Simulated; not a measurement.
# C3H8O2Si: what the fields show

Input file:

```
basis:
  gaussian: {orbitals: def2-SVPD}
crystal:
  periodic: [false, false, false]
  atoms:
    - {symbol: C, position_ang: [0.419608, -0.075173, 0.884897]}
    - {symbol: C, position_ang: [-0.061232, 1.391176, 0.799799]}
    - {symbol: C, position_ang: [-1.102235, -0.408475, 0.842835]}
    - {symbol: O, position_ang: [1.186052, -0.492050, 1.969695]}
    - {symbol: O, position_ang: [-1.416014, 0.981428, 0.567172]}
    - {symbol: Si, position_ang: [-1.805270, -1.564288, -0.500056]}
    - {symbol: H, position_ang: [0.743084, -0.220002, 2.786055]}
    - {symbol: H, position_ang: [0.965239, -0.399164, -0.015221]}
    - {symbol: H, position_ang: [0.058687, 1.936023, 1.758788]}
    - {symbol: H, position_ang: [0.340103, 2.016624, -0.016187]}
    - {symbol: H, position_ang: [-1.458651, -0.711403, 1.851118]}
    - {symbol: H, position_ang: [-3.287457, -1.426019, -0.569281]}
    - {symbol: H, position_ang: [-1.456457, -2.980469, -0.177033]}
    - {symbol: H, position_ang: [-1.208433, -1.197194, -1.816604]}
output: {forces: true, orbitals: {seedname: orbitals}}
hamiltonian: {xc: {name: PBE0}}
```

Launched as:

```sh
dft run input.yaml --threads 2 --pin off --max-ram 5220MiB --events-out events.jsonl --progress --plain --runs-dir runs
```

Geometry: B3LYP/def2-SVP.

Theory: isolated molecule in a Gaussian basis; Kohn-Sham density functional theory, functional PBE0.

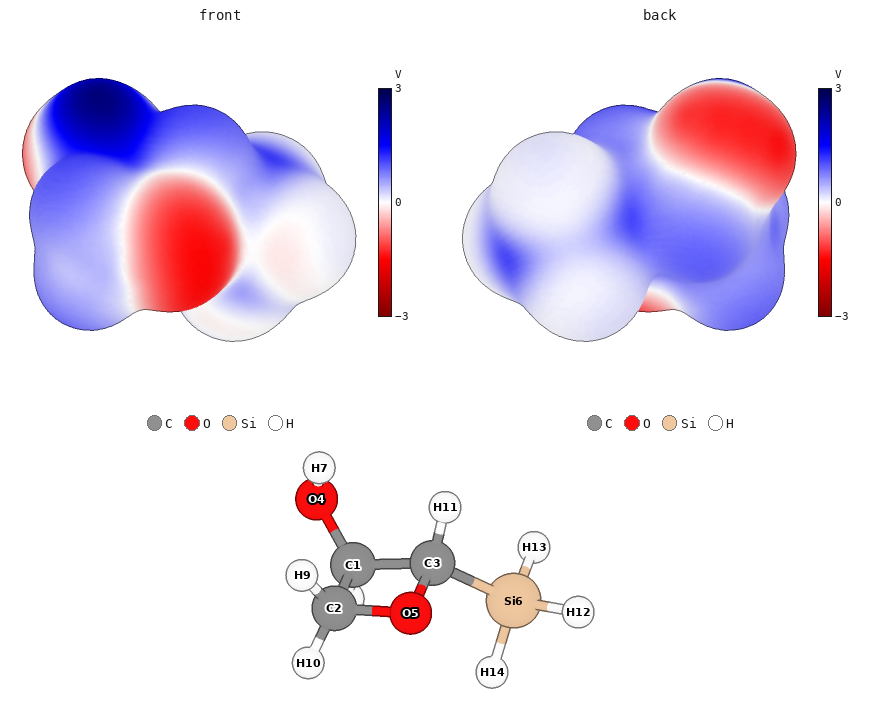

Figure 1. The molecular electrostatic potential painted on the density surface at 0.002 e/bohr³, seen from the front and from behind; the colour scale runs from red (negative) to blue (positive). The bare structure is drawn below in the same view.

Which sites attract a positive test charge, and which a negative one?

Answer. A positive charge is drawn to the negative regions and a negative charge to the positive ones. The most negative region (about −1.5 V, or −35 kcal/mol for a unit charge) lies over O5, the most positive (about +2.5 V, or +58 kcal/mol for a unit charge) over H7. O5 is a likely acceptor of a hydrogen bond.

What dipole moment does the calculation give?

Answer. Its dipole moment is 0.91 D.

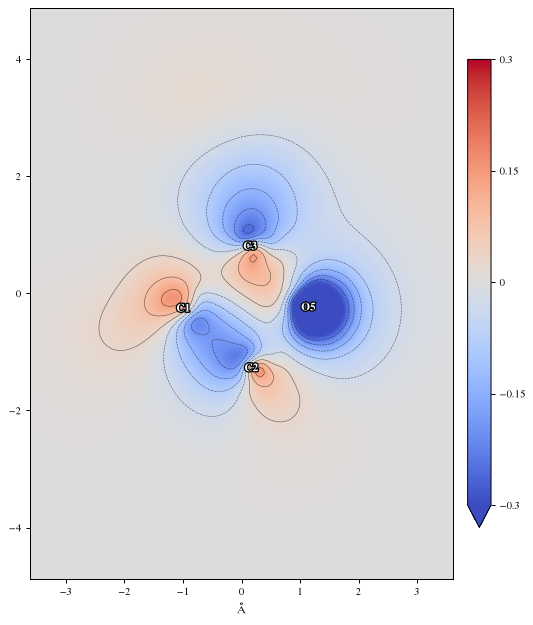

Figure 2. The HOMO on the plane of atoms C2, C1 and C3 (values in Å⁻³ᐟ²; the overall sign is arbitrary).

What is the character of this orbital?

Answer. By Hirshfeld shares it lies mainly on O5 (about 45 %), C3 (about 15 %), Si6 (about 10 %) and C2 (about 10 %). Its energy is −7.36 eV.

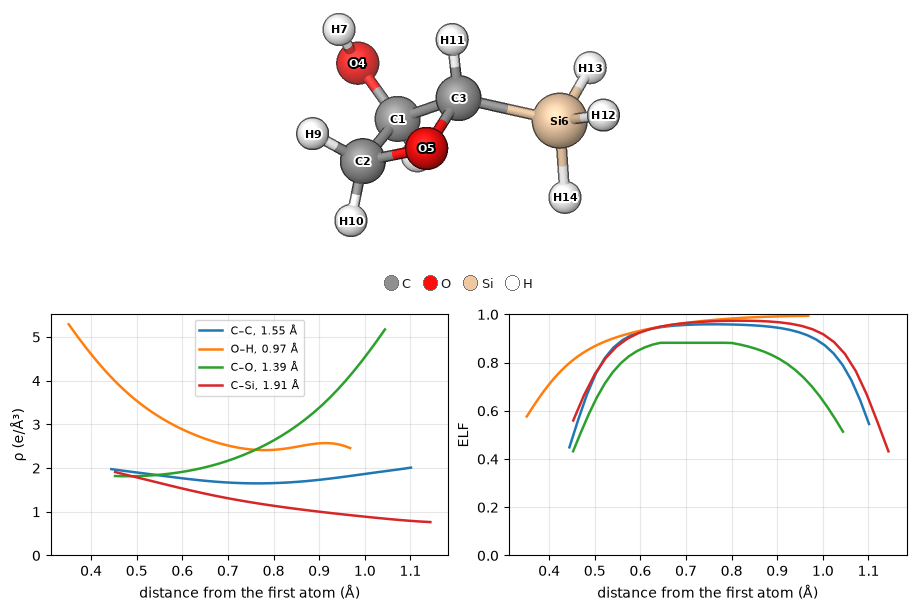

Figure 3. Total electron density and ELF along straight lines between neighbouring atoms. The curves leave out the atomic cores. The structure is drawn too.

What kind of bonding do the profiles show?

Answer. C–C (1.55 Å): the density is about 1.7 e/Å³ at the midpoint; the ELF peaks at about 0.95 between the atoms: a covalent bond.
O–H (0.97 Å): ρ at the midpoint is about 3.7 e/Å³; the ELF climbs to about 1 towards the hydrogen, as it does in any bond to H; a covalent bond by its length.
C–O (1.39 Å): ρ is about 2.2 e/Å³ halfway, with its minimum of 1.8 e/Å³ about 0.5 Å from C; the ELF peaks at about 0.90 between the atoms; a polar covalent bond.
C–Si (1.91 Å): ρ is about 0.94 e/Å³ halfway; the ELF peaks at about 1 between the atoms: localised, covalent bonding.

Run time: the run behind this (14 atoms in its input) took 8.1 s of wall time on 2 threads of Arm Neoverse V2. The host was shared, so the time is rough. The program was a development build.
